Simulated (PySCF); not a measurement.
# CH5NSi: EPR calculation

System: CH5NSi, multiplicity 3.
Method: UKS B3LYP, IGLO-III on C N Si, pcH-1 on H, non-relativistic, mean-field spin-orbit, GIAO (PySCF 2.14.0).

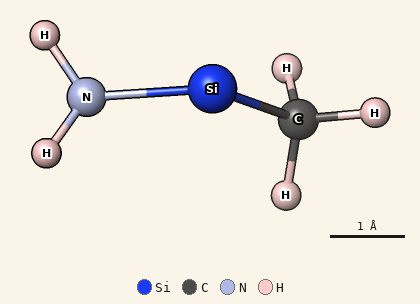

**Figure 1.** The input geometry (ball-and-stick view, seen at a tilt). Bond lengths as drawn: C–H 1.10 Å, C–Si 1.90 Å, H–N 1.02 Å and N–Si 1.74 Å.

Input file
```
{"job": {"kind": "epr"}, "charge": 0, "multiplicity": 3}
Si     0.082171     0.926837     0.012413
C     -1.335154    -0.337666    -0.119050
N      1.695053     0.302223     0.186881
H     -1.184289    -0.997539    -0.987799
H     -1.397331    -0.950314     0.793986
H     -2.286122     0.200419    -0.247134
H      2.181641     0.362173     1.075880
H      2.352161     0.340087    -0.586085
```

The first line tells a small driver script what to run in PySCF; the rest is the geometry in Å.

Launched with:
```bash
OMP_NUM_THREADS=1 python <driver script> task.json out
```

What the program printed
```
UKS, coarse grid
  cycle   1  E = -385.30525330  |g| = 3.62e-01
  cycle   2  E = -385.21971125  |g| = 5.55e-01
  cycle   3  E = -385.36120914  |g| = 7.59e-02
  cycle   4  E = -385.36355740  |g| = 3.36e-02
  cycle   5  E = -385.36413775  |g| = 5.78e-03
  cycle   6  E = -385.36416485  |g| = 2.24e-03
  cycle   7  E = -385.36416837  |g| = 7.70e-04
UKS, final grid
  cycle   1  E = -385.36416710  |g| = 8.72e-04
  cycle   2  E = -385.36416648  |g| = 1.58e-03
  cycle   3  E = -385.36416753  |g| = 1.09e-04
  cycle   4  E = -385.36416754  |g| = 7.14e-05
  cycle   5  E = -385.36416754  |g| = 3.44e-05
  cycle   6  E = -385.36416754  |g| = 4.87e-06
E = -385.36416754 Eh   <S^2> = 2.0027 (exact 2.0000)
g shifts (ppm)      1          2          3
  rmc          -145       -145       -145
  gc             37         39         14
  oz_so       -1516        350        441
  total       -1623        244        311
hyperfine (MHz)  atom isotope    a_iso     a_fc   dipolar eigenvalues
    0  29Si    -451.22    -452.55    -78.71      0.50     78.20
    1   13C      66.22      66.22     -8.56     -7.27     15.83
    2   14N       7.32       7.32     -4.77     -4.22      8.99
    3    1H      30.74      30.73     -5.74     -0.93      6.66
    4    1H      31.55      31.55     -5.76     -0.94      6.70
    5    1H      -6.45      -6.45     -5.28     -2.87      8.15
    6    1H      20.29      20.28     -6.77     -2.82      9.59
    7    1H      20.30      20.29     -6.77     -2.82      9.59
zero-field splitting (cm-1)  D = -1.5862  E = -0.0402  (spin-spin -0.1459, spin-orbit -1.7143)
```

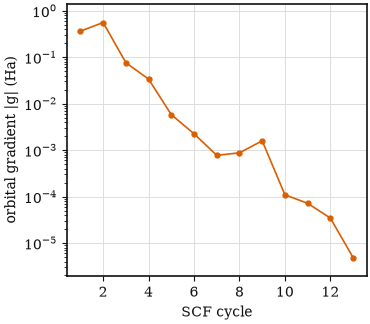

**Figure 2.** Convergence of the self-consistent field: orbital gradient |g| against the SCF cycle. All cycles printed in the log are drawn one after another.

Summary

```tsv
quantity	value
outcome	converged
total energy	−385.364168 hartree
⟨S²⟩	2.003
isotropic g	2.0020
hardware	1 CPU thread, shared host
wall time	14 s
peak memory	0.49 GiB
```

Hardware: one thread of Arm Neoverse V2. The machine was shared with other jobs.
